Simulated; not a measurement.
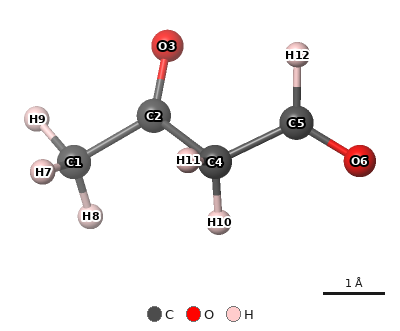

C4H6O2 (coarse preliminary run), before the relaxation. Style: ball-and-stick. Shown at a tilt.

The start comes from a force field.

Method: RKS PBE-D4/def2-SVP.

The input:
```yaml
crystal:
  periodic: [false, false, false]
  atoms:
    - {symbol: C, position_ang: [-0.819700, -1.447200, 0.836600]}
    - {symbol: C, position_ang: [-0.598800, 0.002900, 0.365000]}
    - {symbol: O, position_ang: [-1.420300, 0.919100, 0.584800]}
    - {symbol: C, position_ang: [0.783600, 0.250600, -0.350200]}
    - {symbol: C, position_ang: [0.783300, 1.569300, -1.038600]}
    - {symbol: O, position_ang: [1.281700, 1.746800, -2.133900]}
    - {symbol: H, position_ang: [-0.069600, -1.710000, 1.537500]}
    - {symbol: H, position_ang: [-0.842100, -2.056300, -0.044200]}
    - {symbol: H, position_ang: [-1.838700, -1.429800, 1.361200]}
    - {symbol: H, position_ang: [0.847600, -0.537300, -1.080200]}
    - {symbol: H, position_ang: [1.508000, 0.183500, 0.409100]}
    - {symbol: H, position_ang: [0.462000, 2.453100, -0.413200]}
basis:
  gaussian: {orbitals: def2-SVP}
hamiltonian: {xc: pbe, dispersion: d4}
relax: {f_tol: 0.03, max_steps: 200}
```

> What does the optimiser find from here?

Over 14 accepted moves (16 points after the start) the energy falls by 0.453 eV. The largest force component goes from 3.8 to 0.0088 eV/Å. The line search rejected the trial steps at points 9, 15 of the run, counted from 0. The atom that moves furthest after the best rigid fit is O3 (0.70 Å). Largest moves by element: O 0.70 Å, H 0.66 Å, C 0.32 Å. Some distances before and after: C4–H11 1.052 → 1.113 Å, C1–H7 1.060 → 1.110 Å, C2–C4 1.576 → 1.533 Å, C1–H9 1.146 → 1.105 Å. Bond angles that change, for instance: C2–C4–H10 104.2° → 114.8°, H7–C1–H8 114.7° → 106.4°, C5–C4–H11 113.0° → 106.0°. Among other motions, groups turn about C2–C4 by about 45°.

History of the run:

```csv
step,"E − E(0), eV","largest force component, eV/Å",note
0,0.0000,3.7590,
1,-0.0449,2.6140,
2,-0.3282,1.6820,
3,-0.4048,0.5228,
4,-0.4086,0.3754,
5,-0.4173,0.3573,
6,-0.4433,0.1116,
7,-0.4455,0.0973,
8,-0.4480,0.1949,
9,-0.4327,0.5132,rejected
10,-0.4508,0.0526,
11,-0.4525,0.0176,
12,-0.4529,0.0423,
13,-0.4531,0.0406,
14,-0.4532,0.0403,
15,-0.4532,0.0416,rejected
16,-0.4533,0.0088,
```

The structure at the end:

```xyz
12

C    -0.9391   -1.3756    0.6609
C    -0.4358    0.0507    0.6350
O    -1.0281    0.9781    1.1626
C     0.8648    0.3106   -0.1339
C     0.6798    1.4141   -1.1699
O     1.1408    1.3792   -2.2897
H    -0.1720   -2.0500    1.0960
H    -1.1162   -1.7308   -0.3766
H    -1.8750   -1.4381    1.2452
H     1.3065   -0.5830   -0.6147
H     1.5900    0.7085    0.6116
H     0.0613    2.2811   -0.7925
```

The end point in the same view:

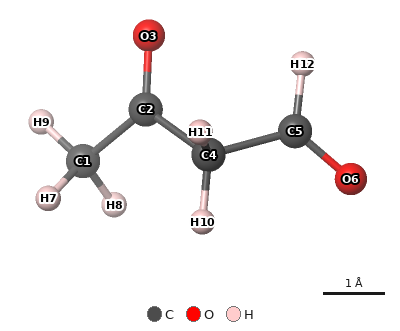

Time and hardware: a run of the calculation behind this (12 atoms in its input) took 11 s (wall time) on 4 threads of Intel Xeon 6975P-C. Command: `dft run in.yaml --threads 4 --pin off --events-out ev --progress --plain --max-ram 10444MiB`. The host was shared, so the time is rough. The program was a development build.
